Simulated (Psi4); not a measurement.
# Property calculation, with input and output: NS (part 1 of 2)

The run: property calculation of NS (Mononitrogen monosulfide), multiplicity 2, SMILES [N]=S. Method and program: OLCCD/def2-SVP, UHF (Psi4 1.11).

The geometry comes from this level: GFN2-xTB.

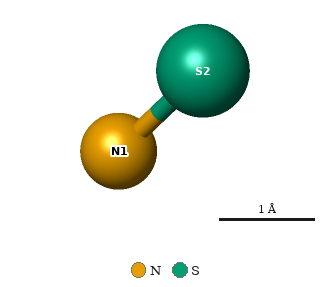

*The structure as given in the input (ball-and-stick view, seen at an oblique angle; atoms are numbered from 1 in the order of the input).*

Bond lengths as drawn: N–S 1.46 Å.

Input (job.inp)
```
memory 1600 MB

molecule geom {
  0 2
  N      0.000000     0.000000     0.000000
  S      0.000000     0.000000     1.463180
  symmetry c1
}

set {
  reference               uhf
  scf_type                df
  cc_type                 conv
  maxiter                 100
  soscf                   true
  soscf_start_convergence 0.001
}

e_tot, wfn = energy('olccd/def2-SVP', return_wfn=True)
oeprop(wfn, 'MULTIPOLE(3)', 'DIPOLE', 'LOWDIN_CHARGES')
```

Run on 1 thread of INTEL XEON PLATINUM @ 2.10GHz (Emerald Rapids), 24 GiB of memory available, shared host.

Launched with:
```bash
psi4 -i job.inp -o job.out -n 1
```

Log
```
Psi4 1.11 release

   => Loading Basis Set <=

    Name: DEF2-SVP
    Role: ORBITAL
    Keyword: BASIS

         ---------------------------------------------------------
                                   SCF
                              UHF Reference
                        1 Threads,   1525 MiB Core
         ---------------------------------------------------------

  ==> Geometry <==

    Molecular point group: c1
    Full point group: C_inf_v

    Geometry (in Angstrom), charge = 0, multiplicity = 2:

       Center              X                  Y                   Z               Mass
    ------------   -----------------  -----------------  -----------------  -----------------
         N            0.000000000000     0.000000000000    -1.017525772219    14.003074004430
         S            0.000000000000     0.000000000000     0.445654227781    31.972071174400

  Running in c1 symmetry.

  Rotational constants: A = ************  B =      0.80859  C =      0.80859 [cm^-1]
  Rotational constants: A = ************  B =  24241.00612  C =  24241.00612 [MHz]
  Nuclear repulsion =   40.506190349129973

  Charge       = 0
  Multiplicity = 2
  Electrons    = 23
  Nalpha       = 12
  Nbeta        = 11

  ==> Algorithm <==

  SCF Algorithm Type is DF.
  DIIS enabled.
  MOM disabled.
  Fractional occupation disabled.
  Guess Type is SAD.
  Energy threshold   = 1.00e-08
  Density threshold  = 1.00e-08
  Integral threshold = 1.00e-12

  ==> Primary Basis <==

  Basis Set: DEF2-SVP
    Blend: DEF2-SVP
    Number of shells: 14
    Number of basis functions: 32
    Number of Cartesian functions: 34
    Spherical Harmonics?: true
    Max angular momentum: 2

   => Loading Basis Set <=

    Name: (DEF2-SVP AUX)
    Role: JKFIT
    Keyword: DF_BASIS_SCF

  ==> Integral Setup <==

  DFHelper Memory: AOs need 0.002 GiB; user supplied 1.118 GiB.
  SCF_SUBTYPE=INCORE selected. In-core MEM_DF algorithm will be used.
  Using in-core AOs.

  ==> MemDFJK: Density-Fitted J/K Matrices <==

    J tasked:                   Yes
    K tasked:                   Yes
    wK tasked:                   No
    Memory [MiB]:              1144
    Algorithm:                 Core
    Schwarz Cutoff:           1E-12
    Mask sparsity (%):       0.1953
    Fitting Condition:        1E-10

   => Auxiliary Basis Set <=

  Basis Set: (DEF2-SVP AUX)
    Blend: DEF2-UNIVERSAL-JKFIT
    Number of shells: 63
    Number of basis functions: 205
    Number of Cartesian functions: 248
    Spherical Harmonics?: true
    Max angular momentum: 4

  Minimum eigenvalue in the overlap matrix is 1.5450251294E-02.
  Reciprocal condition number of the overlap matrix is 4.7461381762E-03.
    Using symmetric orthogonalization.

  ==> Pre-Iterations <==

  SCF Guess: Superposition of Atomic Densities via on-the-fly atomic UHF (no occupation information).

   -------------------------
    Irrep   Nso     Nmo
   -------------------------
     A         32      32
   -------------------------
    Total      32      32
   -------------------------

  ==> Iterations <==

                           Total Energy        Delta E     RMS |[F,P]|

   @DF-UHF iter SAD:  -451.19322809735519   -4.51193e+02   0.00000e+00
   @DF-UHF iter   1:  -451.66424932277278   -4.71021e-01   9.61949e-03 ADIIS/DIIS
   @DF-UHF iter   2:  -451.68670711203191   -2.24578e-02   9.14958e-03 ADIIS/DIIS
   @DF-UHF iter   3:  -451.72595921527517   -3.92521e-02   1.28208e-03 ADIIS/DIIS
   @DF-UHF iter   4:  -451.72833222728178   -2.37301e-03   6.94703e-04 ADIIS/DIIS
   @DF-UHF iter   5:  -451.72911535443069   -7.83127e-04   3.28554e-04 SOSCF, nmicro=5
   @DF-UHF iter   6:  -451.69428023304647    3.48351e-02   3.87523e-03 SOSCF, nmicro=5
   @DF-UHF iter   7:  -451.72438781349791   -3.01076e-02   1.07356e-03 ADIIS/DIIS
   @DF-UHF iter   8:  -451.72899502715057   -4.60721e-03   3.29868e-04 ADIIS/DIIS
   @DF-UHF iter   9:  -451.72958780983100   -5.92783e-04   2.37160e-04 SOSCF, nmicro=5
   @DF-UHF iter  10:  -451.72718166866355    2.40614e-03   7.76117e-04 SOSCF, nmicro=5
   @DF-UHF iter  11:  -451.72813645085989   -9.54782e-04   1.59153e-04 SOSCF, nmicro=5
   @DF-UHF iter  12:  -451.72841717250952   -2.80722e-04   3.23118e-04 SOSCF, nmicro=5
   @DF-UHF iter  13:  -451.72905627849286   -6.39106e-04   7.08578e-04 SOSCF, nmicro=5
Did not take a SOSCF step, using normal convergence methods
   @DF-UHF iter  14:  -444.15419561239958    7.57486e+00   7.05395e-02 ADIIS/DIIS
   @DF-UHF iter  15:  -451.72925539264037   -7.57506e+00   2.88816e-04 ADIIS/DIIS
   @DF-UHF iter  16:  -451.73149982607822   -2.24443e-03   4.15833e-04 SOSCF, nmicro=5
   @DF-UHF iter  17:  -451.66563604705357    6.58638e-02   6.44693e-03 SOSCF, nmicro=5
   @DF-UHF iter  18:  -451.72087989883471   -5.52439e-02   1.42582e-03 ADIIS/DIIS
   @DF-UHF iter  19:  -451.73137156943415   -1.04917e-02   4.45075e-04 ADIIS/DIIS
   @DF-UHF iter  20:  -451.73118771158943    1.83858e-04   4.33605e-04 SOSCF, nmicro=5
   @DF-UHF iter  21:  -451.71142417184353    1.97635e-02   2.98683e-03 SOSCF, nmicro=5
   @DF-UHF iter  22:  -451.72606626706022   -1.46421e-02   6.06737e-04 ADIIS/DIIS
   @DF-UHF iter  23:  -451.72928204516279   -3.21578e-03   1.90475e-04 SOSCF, nmicro=5
   @DF-UHF iter  24:  -451.72808277838089    1.19927e-03   2.50966e-04 SOSCF, nmicro=5
   @DF-UHF iter  25:  -451.72832083257344   -2.38054e-04   1.12871e-04 SOSCF, nmicro=5
   @DF-UHF iter  26:  -451.72909780797090   -7.76975e-04   8.59642e-04 SOSCF, nmicro=5
   @DF-UHF iter  27:  -451.72926549575521   -1.67688e-04   1.67911e-03 SOSCF, nmicro=5
   @DF-UHF iter  28:  -451.73547768692401   -6.21219e-03   2.35488e-04 ADIIS/DIIS
   @DF-UHF iter  29:  -451.73461313315954    8.64554e-04   2.63319e-04 SOSCF, nmicro=5
   @DF-UHF iter  30:  -451.73500164167308   -3.88509e-04   2.85145e-04 SOSCF, nmicro=5
   @DF-UHF iter  31:  -451.73552533317473   -5.23692e-04   5.35041e-05 SOSCF, nmicro=5
   @DF-UHF iter  32:  -451.73554015134135   -1.48182e-05   8.88668e-06 SOSCF, nmicro=5
   @DF-UHF iter  33:  -451.73554030183425   -1.50493e-07   1.79635e-06 SOSCF, nmicro=5
   @DF-UHF iter  34:  -451.73554030688842   -5.05418e-09   3.96332e-07 SOSCF, nmicro=5
   @DF-UHF iter  35:  -451.73554030710358   -2.15152e-10   8.20320e-08 SOSCF, nmicro=5
   @DF-UHF iter  36:  -451.73554030711307   -9.49285e-12   1.80490e-08 SOSCF, nmicro=5
   @DF-UHF iter  37:  -451.73554030711335   -2.84217e-13   3.76206e-09 SOSCF, nmicro=conv
  Energy and wave function converged.

  ==> Post-Iterations <==

   @Spin Contamination Metric:   3.326673961E-01
   @S^2 Expected:                7.500000000E-01
   @S^2 Observed:                1.082667396E+00
   @S   Expected:                5.000000000E-01
   @S   Observed:                5.000000000E-01

    Orbital Energies [Eh]
    ---------------------

    Alpha Occupied:

       1A    -91.983073     2A    -15.651352     3A     -9.022740
       4A     -6.711245     5A     -6.709910     6A     -6.698732
       7A     -1.286699     8A     -0.801689     9A     -0.630839
      10A     -0.567343    11A     -0.555662    12A     -0.352830

    Alpha Virtual:

      13A      0.027274    14A      0.261991    15A      0.497347
      16A      0.847331    17A      0.849053    18A      0.863362
      19A      0.872385    20A      0.874598    21A      0.895563
      22A      0.904627    23A      0.939578    24A      0.996316
      25A      1.022678    26A      1.056867    27A      1.487061
      28A      2.371816    29A      2.371933    30A      2.628016
      31A      2.634703    32A      3.180777

    Beta Occupied:

       1A    -91.986408     2A    -15.604921     3A     -9.026358
       4A     -6.721179     5A     -6.713649     6A     -6.702886
       7A     -1.202171     8A     -0.741233     9A     -0.518927
      10A     -0.506071    11A     -0.460650

    Beta Virtual:

      12A      0.096952    13A      0.120679    14A      0.266193
      15A      0.495295    16A      0.821411    17A      0.847409
      18A      0.847779    19A      0.855129    20A      0.889986
      21A      0.917189    22A      0.958605    23A      1.001455
      24A      1.073599    25A      1.079419    26A      1.096164
      27A      1.511725    28A      2.517185    29A      2.517213
      30A      2.693739    31A      2.714494    32A      3.226754

    Final Occupation by Irrep:
              A
    DOCC [    11 ]
    SOCC [     1 ]
    NA   [    12 ]
    NB   [    11 ]

  @DF-UHF Final Energy:  -451.73554030711335

   => Energetics <=

    Nuclear Repulsion Energy =             40.5061903491299731
    One-Electron Energy =                -703.3268960536356644
    Two-Electron Energy =                 211.0851653973923305
    Total Energy =                       -451.7355403071134106

  UHF NO Occupations:
  HONO-2 :   10  A 1.9947661
  HONO-1 :   11  A 1.8298530
  HONO-0 :   12  A 1.0000000
  LUNO+0 :   13  A 0.1701470
  LUNO+1 :   14  A 0.0052339
  LUNO+2 :   15  A 0.0027056
  LUNO+3 :   16  A 0.0021148

Computation Completed

Properties will be evaluated at   0.000000,   0.000000,   0.000000 [a0]

Properties computed using the SCF density matrix

 Multipole Moments:

 ------------------------------------------------------------------------------------
     Multipole            Electronic (a.u.)      Nuclear  (a.u.)        Total (a.u.)
 ------------------------------------------------------------------------------------

 L = 1.  Multiply by 2.5417464519 to convert [e a0] to [Debye]
 Dipole X            :         -0.0000000            0.0000000           -0.0000000
 Dipole Y            :         -0.0000000            0.0000000           -0.0000000
 Dipole Z            :          0.6552426            0.0147157            0.6699584
 Magnitude           :                                                    0.6699584

 ------------------------------------------------------------------------------------

	total time  =          1 seconds =       0.02 minutes
 MINTS: Wrapper to libmints.

   Calculation information:
      Number of threads:                 1
      Number of atoms:                   2
      Number of AO shells:              14
      Number of SO shells:              14
      Number of primitives:             30
      Number of atomic orbitals:        34
      Number of basis functions:        32

      Number of irreps:                  1
      Integral cutoff                 1.00e-12
      Number of functions per irrep: [  32 ]

 OEINTS: Overlap, kinetic, potential, dipole, and quadrupole integrals
         stored in file 35.

      Computing two-electron integrals...done
      Computed 32367 non-zero two-electron integrals.
        Stored in file 33.

  Module OCC Options:
  ----------------------------------------------------------------------------
  ACTIVE                        => (empty)
  BASIS_RELATIVISTIC            => (empty)
  BENCH                         => (empty)
  CACHELEVEL                    => (empty)
  CCL_ENERGY                    => (empty)
  CC_MAXITER                    => (empty)
  CC_TYPE                       => CONV            !
  CEPA_OS_SCALE                 => (empty)
  CEPA_SOS_SCALE                => (empty)
  CEPA_SS_SCALE                 => (empty)
  CEPA_TYPE                     => (empty)
  CI_TYPE                       => (empty)
  CUBEPROP_BASIS_FUNCTIONS      => (empty)
  CUBEPROP_FILEPATH             => (empty)
  CUBEPROP_ISOCONTOUR_THRESHOLD => (empty)
  CUBEPROP_ORBITALS             => (empty)
  CUBEPROP_TASKS                => (empty)
  CUBIC_BASIS_TOLERANCE         => (empty)
  CUBIC_BLOCK_MAX_POINTS        => (empty)
  CUBIC_GRID_OVERAGE            => (empty)
  CUBIC_GRID_SPACING            => (empty)
  CUTOFF                        => (empty)
  DDX                           => (empty)
  DEBUG                         => (empty)
  DERTYPE                       => (empty)
  DF_BASIS_CC                   => (empty)
  DIE_IF_NOT_CONVERGED          => (empty)
  DIIS_MAX_VECS                 => (empty)
  DIIS_MIN_VECS                 => (empty)
  DKH_ORDER                     => (empty)
  DOCC                          => (empty)
  DO_DIIS                       => (empty)
  DO_LEVEL_SHIFT                => (empty)
  DO_SCS                        => (empty)
  DO_SOS                        => (empty)
  E3_SCALE                      => (empty)
  EA_POLES                      => (empty)
  EKT_EA                        => (empty)
  EKT_IP                        => (empty)
  EP_EA_POLES                   => (empty)
  EP_IP_POLES                   => (empty)
  EP_MAXITER                    => (empty)
  EXTERNAL_POTENTIAL_SYMMETRY   => (empty)
  E_CONVERGENCE                 => 1e-06           !
  FREEZE_CORE                   => (empty)
  FREEZE_CORE_POLICY            => (empty)
  FROZEN_DOCC                   => (empty)
  FROZEN_UOCC                   => (empty)
```

The Psi4 run behind this (2 atoms in its input) needed 6.3 s of wall time on one thread of Intel Xeon Platinum 8581C (Emerald Rapids). The machine was shared, so the time is rough.
